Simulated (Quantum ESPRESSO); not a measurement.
# The band structure of BP

A single layer of BP with a hexagonal cell, flat, a = 3.213 Å in the plane. The plot shows bands taken from a PBE calculation by Quantum ESPRESSO (a plane-wave cutoff of 925 eV). Dots are the computed points. Zero is the top of the valence band.

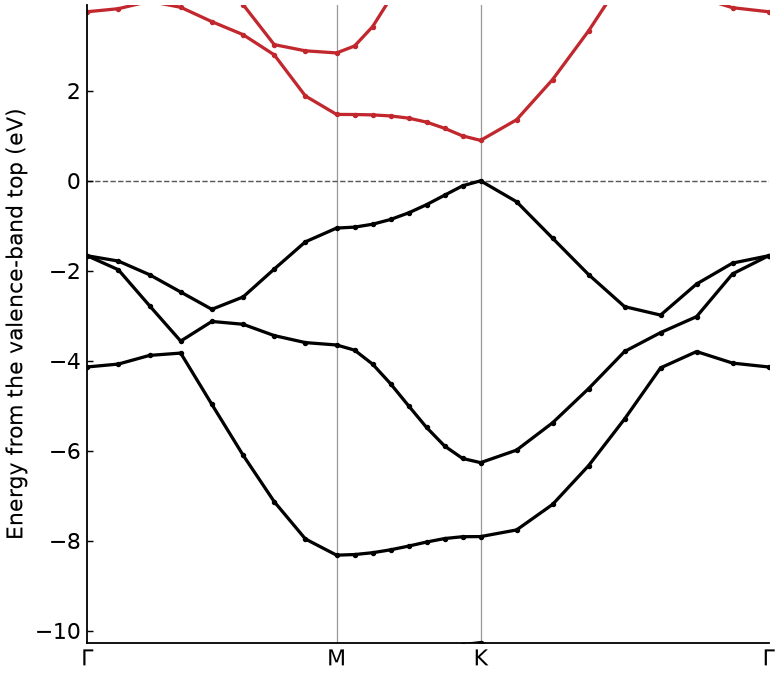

Both band edges lie at K on this path. The smallest gap on the path, 0.90 eV, is a vertical one to within 0.01 eV. The top valence bands (3 of them) reach down to −8.3 eV. PBE as a rule gives too small a gap, so the measured one is probably larger.

| point | highest filled (eV) | lowest empty (eV) | difference (eV) |
| --- | --- | --- | --- |
| Γ | −1.67 | 3.76 | 5.42 |
| M | −1.05 | 1.48 | 2.53 |
| K | 0.00 | 0.90 | 0.90 |

Wall times in the study that this comes from, which may hold more runs than are used here (Quantum ESPRESSO's pw.x, PBE, BP, 2 atoms, cutoff 68 Ry), all on 8 MPI ranks of Arm Neoverse V1, shared host:

| run | k-mesh | wall time |
| --- | --- | --- |
| SCF | 12×12×1 | 5.3 s |
| bands at fixed density | – | 3.4 s |

Each time is that of one step. Some steps read the files of earlier runs, which need not all be listed here.

[This study's Quantum ESPRESSO runs used version 7.5.]
